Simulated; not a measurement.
## Ta(100) with 4 layers of random Ta-Os, 2x2: scattering by chemical disorder

Wanted: resistance against the alloy's length, first Ta(100) with 4 layers of random Ta-Os, 2x2.

Calculated with an electronic-structure code; plane-wave DFT, PBE, PAW files; ballistic transport by layer matching (Landauer), zero bias; PAW set soft_1.

## Step 1: Set-up

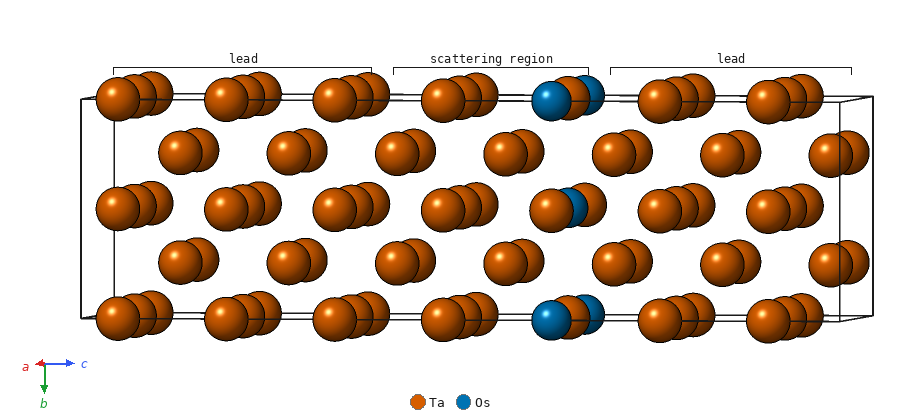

The starting structure, seen from the side, with the c axis across the page (tantalum orange, osmium blue). Some periodic images of atoms are drawn too.

The cell holds 56 atoms: 54 Ta and 2 Os. Its edges and angles: a = 6.605 Å, b = 6.605 Å, c = 23.118 Å, α = 90.0°, β = 90.0°, γ = 90.0°. It derives from Ta. Regions: lead, 40 atoms (40 Ta); scattering region, 16 atoms (14 Ta and 2 Os). The structure is stacked along c, and the current runs across the ab planes.

## Step 2: With 4 alloy layers

In 4 layers a share of 0.125 of the sites is given to Os at random. The layers about the cell's end stay perfect and serve as the lead. Energies from -0.05 to 0.05 eV in steps of 0.05 eV are too few for the program's thermal sum, so it prints no conductance; for a metal the transmission near the Fermi level serves, at a fraction of the cost.

The input, input.yaml:

```yaml
crystal:
  lattice:
    - [6.60512, 0.0, 0.0]
    - [0.0, 6.60512, 0.0]
    - [0.0, 0.0, 23.11792]
  atoms:
    - { symbol: Ta, position: [0.0, 0.0, 0.0357142857] }
    - { symbol: Ta, position: [0.0, 0.5, 0.0357142857] }
    - { symbol: Ta, position: [0.5, 0.0, 0.0357142857] }
    - { symbol: Ta, position: [0.5, 0.5, 0.0357142857] }
    - { symbol: Ta, position: [0.25, 0.25, 0.1071428571] }
    - { symbol: Ta, position: [0.25, 0.75, 0.1071428571] }
    - { symbol: Ta, position: [0.75, 0.25, 0.1071428571] }
    - { symbol: Ta, position: [0.75, 0.75, 0.1071428571] }
    - { symbol: Ta, position: [0.0, 0.0, 0.1785714286] }
    - { symbol: Ta, position: [0.0, 0.5, 0.1785714286] }
    - { symbol: Ta, position: [0.5, 0.0, 0.1785714286] }
    - { symbol: Ta, position: [0.5, 0.5, 0.1785714286] }
    - { symbol: Ta, position: [0.25, 0.25, 0.25] }
    - { symbol: Ta, position: [0.25, 0.75, 0.25] }
    - { symbol: Ta, position: [0.75, 0.25, 0.25] }
    - { symbol: Ta, position: [0.75, 0.75, 0.25] }
    - { symbol: Ta, position: [0.0, 0.0, 0.3214285714] }
    - { symbol: Ta, position: [0.0, 0.5, 0.3214285714] }
    - { symbol: Ta, position: [0.5, 0.0, 0.3214285714] }
    - { symbol: Ta, position: [0.5, 0.5, 0.3214285714] }
    - { symbol: Ta, position: [0.25, 0.25, 0.3928571429] }
    - { symbol: Ta, position: [0.25, 0.75, 0.3928571429] }
    - { symbol: Ta, position: [0.75, 0.25, 0.3928571429] }
    - { symbol: Ta, position: [0.75, 0.75, 0.3928571429] }
    - { symbol: Ta, position: [0.0, 0.0, 0.4642857143] }
    - { symbol: Ta, position: [0.0, 0.5, 0.4642857143] }
    - { symbol: Ta, position: [0.5, 0.0, 0.4642857143] }
    - { symbol: Ta, position: [0.5, 0.5, 0.4642857143] }
    - { symbol: Ta, position: [0.25, 0.25, 0.5357142857] }
    - { symbol: Ta, position: [0.25, 0.75, 0.5357142857] }
    - { symbol: Ta, position: [0.75, 0.25, 0.5357142857] }
    - { symbol: Ta, position: [0.75, 0.75, 0.5357142857] }
    - { symbol: Os, position: [0.0, 0.0, 0.6071428571] }
    - { symbol: Ta, position: [0.0, 0.5, 0.6071428571] }
    - { symbol: Ta, position: [0.5, 0.0, 0.6071428571] }
    - { symbol: Os, position: [0.5, 0.5, 0.6071428571] }
    - { symbol: Ta, position: [0.25, 0.25, 0.6785714286] }
    - { symbol: Ta, position: [0.25, 0.75, 0.6785714286] }
    - { symbol: Ta, position: [0.75, 0.25, 0.6785714286] }
    - { symbol: Ta, position: [0.75, 0.75, 0.6785714286] }
    - { symbol: Ta, position: [0.0, 0.0, 0.75] }
    - { symbol: Ta, position: [0.0, 0.5, 0.75] }
    - { symbol: Ta, position: [0.5, 0.0, 0.75] }
    - { symbol: Ta, position: [0.5, 0.5, 0.75] }
    - { symbol: Ta, position: [0.25, 0.25, 0.8214285714] }
    - { symbol: Ta, position: [0.25, 0.75, 0.8214285714] }
    - { symbol: Ta, position: [0.75, 0.25, 0.8214285714] }
    - { symbol: Ta, position: [0.75, 0.75, 0.8214285714] }
    - { symbol: Ta, position: [0.0, 0.0, 0.8928571429] }
    - { symbol: Ta, position: [0.0, 0.5, 0.8928571429] }
    - { symbol: Ta, position: [0.5, 0.0, 0.8928571429] }
    - { symbol: Ta, position: [0.5, 0.5, 0.8928571429] }
    - { symbol: Ta, position: [0.25, 0.25, 0.9642857143] }
    - { symbol: Ta, position: [0.25, 0.75, 0.9642857143] }
    - { symbol: Ta, position: [0.75, 0.25, 0.9642857143] }
    - { symbol: Ta, position: [0.75, 0.75, 0.9642857143] }
kpoints:
  mp_grid: { grid: [4, 4, 1] }
hamiltonian:
  xc: pbe
  pseudopotentials: { kind: paw, paw: { folder: soft_1 } }
scf:
  occupations: { method: fermi_dirac, width: 0.1 }
output:
  transmission: { leads: [[0, 4]], kmesh: [8, 8], e_range: [-0.05, 0.05], de: 0.05 }
  write_potential: true
  write_density: true
  volumetric_format: npy
```

Started as:

```
dft run input.yaml --threads 4 --pin off --max-ram 15360MiB --backend cpu --events-out ev --progress --plain --runs-dir out
```

Numbers of over 12 decimals in the logs are rounded to 6 here.

The log of the run:

```text
Engine: dft, aarch64-unknown-linux-gnu
Pseudopotentials: kind: paw
Pseudopotential: Ta, paw, valence charge 13, recommended cutoff 420 eV (normal), soft_1/Ta.paw
Pseudopotential: Os, paw, valence charge 16, recommended cutoff 420 eV (normal), soft_1/Os.paw
Functional definition: PBE
  parameter kappa = 0.804
  parameter beta = 0.066725
  exchange = pbe_x(kappa = kappa, mu = beta*pi^2/3)
  correlation = pbe_c(beta = beta)
Crystal: 56 atoms, lattice volume = 1008.580 Å³
Basis set: ecut = 420 eV, 19677 PW (Γ)
Bands: 441, of which v1, the nominal top of the filled ones, is band 367 counted from 1 (366 counted from 0)
Symmetry: 32 space group operations
Space group: P4/mmm (ITA 123), of the structure as read, at distance tolerance 1.0e-4 Å
k-points: 6 of 16
Non-local potential: Ta, projectors of the file, l = 0: 3, l = 1: 2, l = 2: 2, l = 3: 1
Non-local potential: Os, projectors of the file, l = 0: 3, l = 1: 2, l = 2: 2, l = 3: 1
PAW form: soft (Blöchl's): semilocal exchange-correlation on the pseudo side does not see the compensation charge
PAW one-centre angular grid: Ta, 590 points (default); XC on 64 Gauss nodes
PAW one-centre angular grid: Os, 590 points (default); XC on 64 Gauss nodes
Initial density: superposition of atomic densities (chi_scale 0.1, normalization cell, long waves of neutral atoms (reshape's long-wave potential 3.51 eV rms, cloud 3.14 Å wide))
Initial wavefunctions: pseudopotential atomic-orbital guess
Functional: x = pbe(κ = 0.804, μ = 0.219515), c = pbe(β = 0.066725)
SCF iter   1: F=—  HF=-559205.146063 eV  |F-HF|=—  |Δ(HF+E_count)|=         —  Δρ=9.92e-2  dr2=1.29e3  ethr=3.10e-3  ⟨swp⟩=6.5  Hψ=9559  notcnv=0  defer=2
preconditioner: auto → Kerker (q_TF=auto, 2.588 Å⁻¹)  [metal: Δε(μ)=0.020 eV  Ē_g=4.425 eV  σ=0.100 eV  W_gap=0.05  n_scr=294 (ndim 8)  ℏωp=19.8 eV  f_vac=0.000  D(μ)=59.72/eV (n_scr^D=596)]
SCF iter   2: F=—  HF=-559175.015870 eV  |F-HF|=—  |Δ(HF+E_count)|=    3.01e1  Δρ=3.77e-2  dr2=1.48e2  ethr=3.10e-3  ⟨swp⟩=4.5  Hψ=6419  notcnv=0  defer=102
SCF iter   3: F=—  HF=-559170.258180 eV  |F-HF|=—  |Δ(HF+E_count)|=    4.76e0  Δρ=1.28e-2  dr2=7.29e0  ethr=3.10e-3  ⟨swp⟩=3.3  Hψ=4460  notcnv=0  defer=112
SCF iter   4: F=—  HF=-559169.777909 eV  |F-HF|=—  |Δ(HF+E_count)|=   4.80e-1  Δρ=2.36e-3  dr2=7.16e-2  ethr=9.93e-4  ⟨swp⟩=3.2  Hψ=3925  notcnv=0  defer=92
SCF iter   5: F=—  HF=-559169.768300 eV  |F-HF|=—  |Δ(HF+E_count)|=   9.61e-3  Δρ=7.51e-4  dr2=1.69e-2  ethr=9.76e-6  ⟨swp⟩=2.0  Hψ=4507  notcnv=0  defer=92
SCF iter   6: F=—  HF=-559169.767663 eV  |F-HF|=—  |Δ(HF+E_count)|=   6.37e-4  Δρ=1.25e-4  dr2=1.29e-3  ethr=2.30e-6  ⟨swp⟩=1.8  Hψ=2717  notcnv=0  defer=92
SCF iter   7: F=—  HF=-559169.767616 eV  |F-HF|=—  |Δ(HF+E_count)|=   4.73e-5  Δρ=4.48e-5  dr2=2.55e-4  ethr=1.76e-7  ⟨swp⟩=1.3  Hψ=2547  notcnv=0  defer=92
SCF iter   8: F=—  HF=-559169.767560 eV  |F-HF|=—  |Δ(HF+E_count)|=   5.58e-5  Δρ=1.50e-5  dr2=2.79e-5  ethr=3.48e-8  ⟨swp⟩=1.2  Hψ=2546  notcnv=0  defer=92
SCF iter   9: F=—  HF=-559169.766917 eV  |F-HF|=—  |Δ(HF+E_count)|=   6.42e-4  Δρ=7.03e-6  dr2=5.43e-6  ethr=3.80e-9  ⟨swp⟩=1.2  Hψ=2614  notcnv=0  defer=92
SCF iter  10: F=-559169.766917 eV  HF=-559169.766917 eV  |F-HF|=3.26e-9  |Δ(HF+E_count)|=   2.72e-7  Δρ=6.08e-7  dr2=5.09e-9  ethr=1.36e-11  ⟨swp⟩=12.3  Hψ=10864  notcnv=0
SCF 1 converged in 10 iterations: F = -559169.766917 eV  dr2 = 5.09e-9
  greatest PAW one-centre occupation: 1.000 electrons in one spin orbital (limit 2), on the Os atom at site 35 (counted from 0), in its partial waves of l = 0
transmission: 63 of 630 steps passed
transmission: 126 of 630 steps passed
[...]
transmission: 630 of 630 steps passed
SCF converged after 10 iterations
Free energy (F): -559169.766917 eV
Harris-Foulkes:  -559169.766917 eV  (|F-HF|=3.26e-9)
Internal energy: -559167.622655 eV  (E = F + TS)
E sigma→0 (E₀):  -559168.694786 eV
Entropy (-TS):   -2.144262 eV (-38.290 meV/atom)
Fermi energy:    18.553801 eV
--- Per-component energies (eV) ---
  E_band       = -6008.064741
  E_kinetic    = 22214.649811
  E_local      = -32222.293363  (includes V_loc(G=0)·N_el)
  E_nonlocal   = -201.301337
  E_hartree    = 11683.885717
  E_xc         = -17810.764810
  E_vxc        = -13102.924687  (∫ρ·V_xc dr)
  E_paw        = -466544.295077  (= ΣΔE_a)
  E_vpaw       = -6063.974633  (= ΣTr[D̂ρ^β])
  E_aug_tail   = 0.006174  (compensation charges beyond the density's cutoff)
  E_ewald      = -76287.509769
  E_smearing   = -2.144262  (= −TS)
  E_closure    = -0.000000  (closes the sum)
  Σ components = -559169.766917   (vs F -559169.766917, Δ=0.00e0)
--- Band table (eV; the first three rows and the last of 6) ---
  k-point 0: bands = [... 363 lower, 19.2125, 19.2612, 19.2612, 19.3563, 19.4031, 19.4031, 19.4153, 19.4153, ... 70 higher]
  k-point 1: bands = [... 363 lower, 18.8603, 18.8700, 18.9081, 18.9093, 18.9165, 18.9488, 18.9782, 19.0373, ... 70 higher]
  k-point 2: bands = [... 363 lower, 18.3492, 18.4231, 18.4231, 18.5216, 18.5216, 18.5252, 18.5252, 18.5994, ... 70 higher]
  k-point 5: bands = [... 363 lower, 17.9269, 17.9362, 17.9362, 17.9496, 17.9496, 17.9723, 17.9723, 17.9852, ... 70 higher]
--- Transmission ---
  basis      : 377 plane waves across, 42 finite elements along
  points     : 15, standing for a mesh of 8 x 8
  energies   : 3 from -0.050000 to 0.050000 eV about the Fermi level, 0.050000 eV apart; the leads are filled to 0.000000 eV, and channels, transmission and decay are at 0.000000 eV
  crystal 0  : Ta4, at the sites [0, 4], period 1.6513 Å, over 21.47 Å; its Hamiltonian steps by up to 5.3 meV
    offset         : up to 0.0000 Å between an atom of the period and one for which it stands
    channels       : 1.048438e1 a spin
    conductance    : none, the energies end too early or step too widely for 300 K: set another output.transmission.e_range or a lower de, or, where they end at an eighth of basis.ecutwfc, a higher one
  junction   : crystal 0 to crystal 0, 2.60 to 24.07 Å
    transmission   : 6.729822e0 a spin
    conductance    : none, the energies end too early or step too widely for 300 K: set another output.transmission.e_range or a lower de, or, where they end at an eighth of basis.ecutwfc, a higher one
```

It took 7.2 min on 4 threads of Arm Neoverse V1, shared host; peak memory 8.3 GiB.

Numbers from this step:

```
free energy                                    : -559169.7669 eV
energy at zero smearing                        : -559168.6948 eV
Fermi energy                                   : 18.55 eV
cell area                                      : 43.63 Å²
transmission per spin nearest the Fermi level  : 6.730
open channels per spin nearest the Fermi level : 10.48
step of the lead's potential                   : 5.3 meV
```

Per spin. Table of transmission, zone mean by energy, zero at the Fermi level:

| energy (eV) | transmission, zone mean |
| --- | --- |
| -0.0500 | 6.97 |
| 0.0000 | 6.73 |
| 0.0500 | 6.45 |

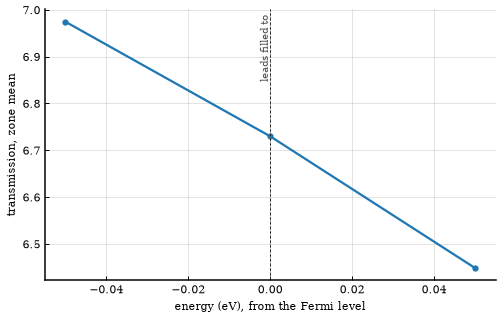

Transmission, zone mean, plotted against energy.

Per spin. Table of open channels, zone mean, lead by energy, zero at the Fermi level:

| energy (eV) | open channels, zone mean, lead |
| --- | --- |
| -0.0500 | 10.3 |
| 0.0000 | 10.5 |
| 0.0500 | 9.86 |

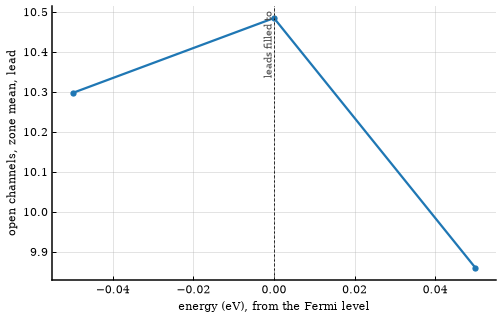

Open channels, zone mean, lead against energy.

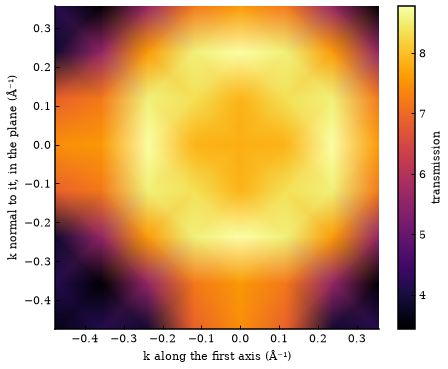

Transmission over k1 and k2. At 0.0000 eV from the Fermi level.

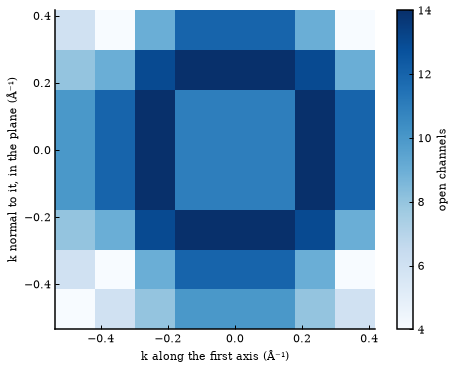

Open channels over k1 and k2. At 0.0000 eV from the Fermi level.

Over the solved energies the transmission per spin lies between 6.45 and 6.97, out of 10.2 channels of the lead on average (up to 10.5).

(Continued in part 2 of 2.)

[Logs are printed without paths, hosts, clocks, repeated set-up lines and the standing remarks that a program may print on its own settings, such as how far it seeks lower states.]

[Hosts, paths, dates, database ids (printed as entryN), source tags and the programs' standing remarks are cut or masked in the printed files.]
